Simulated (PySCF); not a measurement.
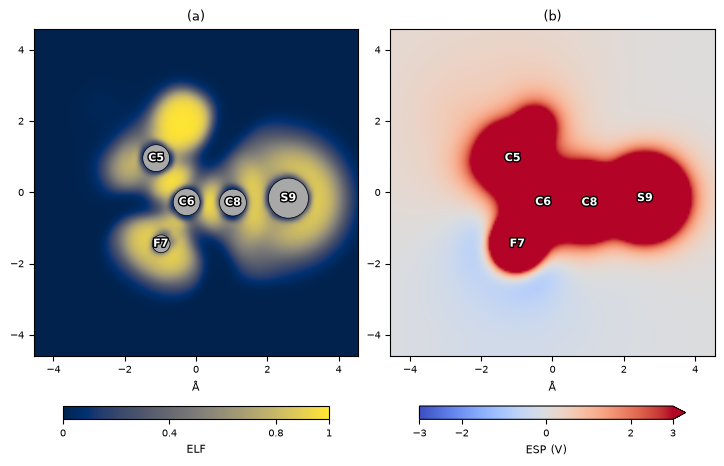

Figure 1: C₇H₈FS (SMILES C/[C]=C\CCC(F)=C=S) (doublet). (a) ELF; (b) electrostatic potential on the plane of atoms C5, C6 and F7. Grey discs cover the atomic cores in the ELF map.

Geometry: GFN2-xTB.

The calculation used PySCF 2.14.0, density-fitted response routines, UKS B3LYP, pcH-1 on C F H S, non-relativistic, mean-field spin-orbit, GIAO.

```xyz
17

C     2.1461    0.5627    0.6666
C     1.4824   -0.6733    0.3226
C     0.6013   -1.3057   -0.3753
C    -0.3621   -0.6570   -1.3674
C    -1.6454   -0.2160   -0.6518
C    -1.3566    0.8765    0.3369
F    -1.1923    2.1115   -0.2354
C    -1.1530    0.6989    1.6127
S    -0.9924    0.3611    3.1314
H     1.5993    1.4305    0.2770
H     3.1581    0.5787    0.2617
H     2.2025    0.6687    1.7510
H     0.4538   -2.3725   -0.2516
H    -0.6076   -1.3797   -2.1454
H     0.1123    0.2113   -1.8266
H    -2.0991   -1.0608   -0.1322
H    -2.3542    0.1772   -1.3841
```

Read the bonding off the picture.

Atoms in the plane: C, F and S. C–C (1.30 Å): the ELF peaks at about 0.95 between the atoms: a short, multiple covalent bond. C–F (1.37 Å): the ELF peaks at about 0.85 between the atoms: a polar covalent bond. C–S (1.56 Å): the ELF peaks at about 0.90 between the atoms (localised, covalent bonding). The ELF also peaks beside F7 and S9, away from the bonds: non-bonding electrons, paired or unpaired. Outside the dense part of the molecule the potential is most negative (−0.8 V) near F7.

Cost: the PySCF run behind this (17 atoms in its input) took 2.8 min of wall time on one thread of Arm Neoverse V2, with a peak memory of 1.1 GiB. The host was shared with other jobs, which can slow a run.
